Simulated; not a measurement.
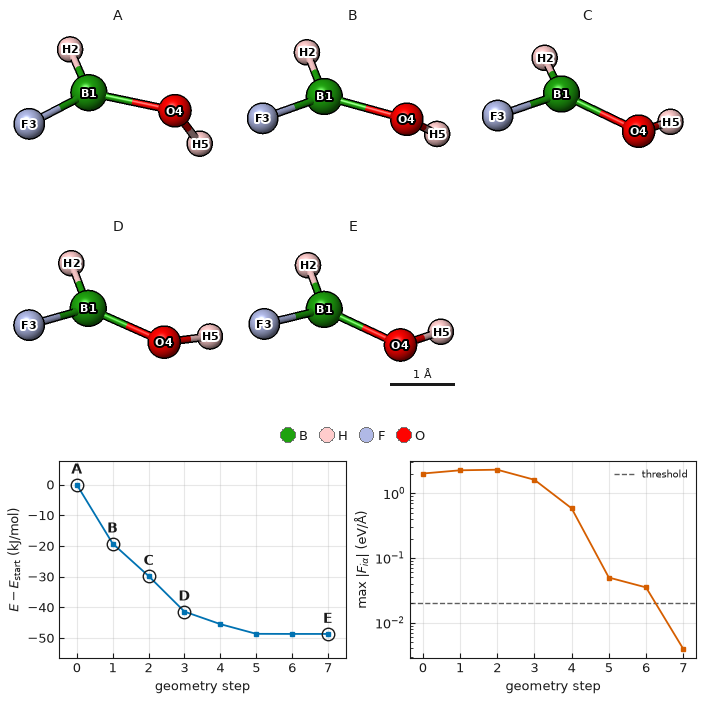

Frames of a relaxation of BH2OF, marked on the history of the run. Style: ball-and-stick. Shown from a free direction.

The run prepares the start of a later molecular dynamics calculation, from a guessed geometry.

Method: RKS PBE0-D4/def2-SVP.

Input
```yaml
crystal:
  periodic: [false, false, false]
  atoms:
    - { symbol: B, position_ang: [0.0, 0.0, 0.0] }
    - { symbol: H, position_ang: [0.0, 0.0, 1.19] }
    - { symbol: F, position_ang: [1.1431, 0.0, -0.66] }
    - { symbol: O, position_ang: [-1.2211, 0.0, -0.705] }
    - { symbol: H, position_ang: [-1.7308, -0.8467, -0.4965] }
basis:
  gaussian: { orbitals: def2-SVP }
hamiltonian:
  xc: pbe0
  dispersion: d4
relax:
  f_tol: 0.02
  max_steps: 40
```

Command:
```bash
dft run input.yaml --threads 1 --pin off --max-ram 2048MiB --backend cpu --events-out ev --progress --plain --runs-dir out
```

Question: Describe the path.

Answer: The energy falls by 48.7 kJ/mol in 7 geometry steps. Largest force component: 2 eV/Å at the start, 0.0039 eV/Å at the end. O4 moves most after the best rigid fit: 0.40 Å. By element the largest moves are O 0.40 Å, H 0.37 Å, F 0.20 Å, B 0.09 Å. Among the contacts that change: B1–O4 1.410 → 1.343 Å, O4–H5 1.010 → 0.961 Å, B1–H2 1.190 → 1.210 Å. Among the angles between lasting bonds that change: H2–B1–O4 120.0° → 123.6°, B1–O4–H5 109.5° → 113.0°, F3–B1–O4 120.0° → 117.4°. Among other motions, groups turn about B1–O4 by about 65°. The run took 10 s on 1 thread of Intel(R) Xeon(R) Platinum 8375C CPU @ 2.90GHz (Ice Lake), on a shared host, peak memory 0.14 GiB. From step 0 to 1: H5 moves most (0.17 Å), energy −19.2 kJ/mol. From step 1 to 2: O4 moves most (0.19 Å), energy −10.6 kJ/mol. From step 2 to 3: H5 moves most (0.20 Å), energy −11.6 kJ/mol. From step 3 to 7: H5 moves most (0.10 Å), energy −7.29 kJ/mol.
